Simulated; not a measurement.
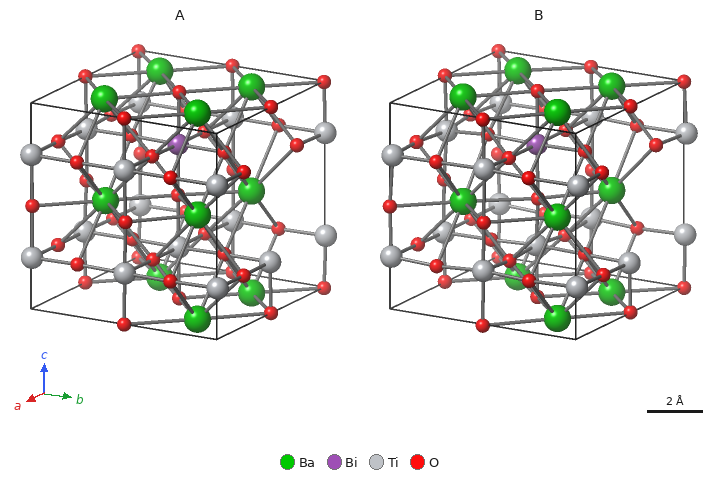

Two geometries of a defect cell of composition Ba$_{7}$BiTi$_{7}$O$_{24}$ (cell charge +1), drawn at one scale. One is the start of a relaxation, the other its converged end. A ball-and-stick model of the cell of the calculation (origin shifted), seen from a free direction.

Method: DFT, PBEsol, PAW, plane waves. (plane-wave cutoff 420 eV; k-point mesh 1 × 1 × 1; mesh shifted by (0.25, 0.25, 0.25); collinear spin; atoms relaxed in a fixed cell; force threshold 0.03 eV/Å; at most 80 steps)

Which of the two is the end point?

Answer. Structure B is the relaxed one. The energy falls by 1.373 eV per cell of the calculation in 12 geometry steps. Largest force component: 3.1 eV/Å at the start, 0.013 eV/Å at the end. The largest move is that of an O atom, 0.17 Å along [1 1 −1]. By element the largest moves are O 0.17 Å, Ti 0.16 Å, Ba 0.08 Å, Bi 0.06 Å. The cell stays as it was. Among the contacts that change: O–Ti 1.942 → 2.152 Å, O–Ti 1.990 → 2.154 Å, Ba–Ti 3.431 → 3.595 Å, Ba–Ti 3.401 → 3.564 Å. Among the angles between lasting bonds that change: O–Ti–O 178.7° → 166.3°, Bi–O–Ti 178.2° → 167.6°, Ba–O–Ti 90.0° → 99.3°. Cost: 2.2 min on 7 threads of Arm Neoverse-V2, peak memory 1.6 GiB.

Limits of the set-up: the periodic images lie only 7.9 Å apart, so the values are limited by the cell's size; the cell is charged, on a uniform background, and energies carry no finite-size correction.
